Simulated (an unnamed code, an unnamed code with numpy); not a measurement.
## Al5Ga3N8 (alloy, x = 0.375, one random ordering in a cell of 16 atoms, cell built by hand): Seebeck coefficient, 600 K against p-type doping, fitted and tested on a withheld row

The structure was built from a prototype and need not be the compound's stable phase.

System: Al5Ga3N8 (alloy, x = 0.375, one random ordering in a cell of 16 atoms, cell built by hand), 5 Al, 3 Ga and 8 N in the cell, space group I-4m2. Cell as run: a = 6.245, b = 6.245, c = 6.245 Å, angles 119.9, 119.9, 90.1°, 16 atoms.

Method: DFT r2SCAN, scalar-relativistic, plane waves, PAW; PAW set soft_1 (unnamed code). Settings shared by all rows: cutoff 600 eV. Semilocal functionals usually give gaps that are too small, and light masses that are too light along with them. Spin–orbit coupling is left out, which can shift and split bands of the heavier elements.

Boltzmann transport in rigid bands with a constant relaxation time, without phonon drag. Mean of the diagonal.

Computed values, one withheld:

```csv
p-type doping (cm⁻³),"Seebeck coefficient, 600 K (μV/K)"
1.000e17,?
1.000e18,762.8
3.000e18,668.2
1.000e19,564.6
3.000e19,470.2
1.000e20,367.4
3.000e20,275.4
1.000e21,179.6
```

**Question.** What Seebeck coefficient, 600 K should the row at p-type doping = 1.000e17 cm⁻³ hold? Fit a suitable law to the other rows.

**Law.** For a non-degenerate semiconductor the Seebeck coefficient moves by (k/e) ln 10 = 198 μV/K for each decade of carriers, a straight line in log10 n. Only rows with |S| over 200 μV/K (a picked bound, near the onset of degeneracy) and past any maximum of |S| are used. In symbols, S = c0 + c1 log10 n, with Seebeck coefficient, 600 K in μV/K.

**Fit.** Least squares on 6 rows: the means are 19.2385 for log10 n and 518.1 for the value; the sums about the means are Sxx = 4.34129 and Sxy = -855.219. So c1 = Sxy/Sxx = -196.996 and c0 = 518.1 − c1 × 19.2385 = 4308.01.

| p-type doping (cm⁻³) | log10 n | computed | fit | computed − fit |
| --- | --- | --- | --- | --- |
| 1.000e18 | 18 | 762.8 | 762.08 | 0.72 |
| 3.000e18 | 18.477 | 668.2 | 668.11 | 0.09 |
| 1.000e19 | 19 | 564.6 | 565.09 | -0.49 |
| 3.000e19 | 19.477 | 470.2 | 471.12 | -0.92 |
| 1.000e20 | 20 | 367.4 | 368.09 | -0.69 |
| 3.000e20 | 20.477 | 275.4 | 274.12 | 1.28 |

The slope is -197 μV/K a decade, 99 % of the non-degenerate 198.

**Prediction.** At p-type doping = 1.000e17 cm⁻³, log10 n = 17, so the law predicts 959.08 μV/K. The computed value is 961.3 μV/K, 2.22 above the prediction (0.2 % of it). The row lies beyond the fitted rows, so this is an extrapolation. The miss is 2.8 times the rms residual of the fit, 0.79.

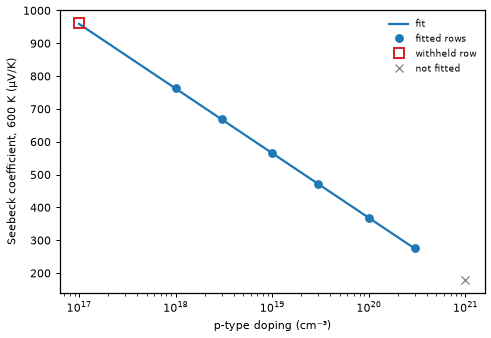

The rows, the fitted law and the withheld row.

Wall times in the study that this comes from, which may hold more runs than are used here (unnamed code, r2SCAN, Al5Ga3N8, 16 atoms, k-mesh 4×4×4, cutoff 600 eV), all on 4 threads of Intel Xeon at 2.50GHz (Skylake/Cascade Lake), shared host:

| run | dense mesh | runs | wall time |
| --- | --- | --- | --- |
| SCF | – | 1 | 23 s |
| cell relaxation | – | 3 | 90 s to 1.9 min each |
| SCF, dense-mesh levels and bands, from a saved state | 8×8×8 | 1 | 1.9 min |
| SCF and states at listed k-points, from a saved state | – | 1 | 1.9 min |

Each time is that of one step. Some steps read the files of earlier runs, which need not all be listed here.

[Launcher and loader lines and one remark on files are left out of these logs.]

[Logs are printed without paths, hosts, clocks, repeated set-up lines and the standing remarks that a program may print on its own settings, such as how far it seeks lower states.]

[Hosts, paths, dates, database ids (printed as entryN), source tags and the programs' standing remarks are cut or masked in the printed files.]
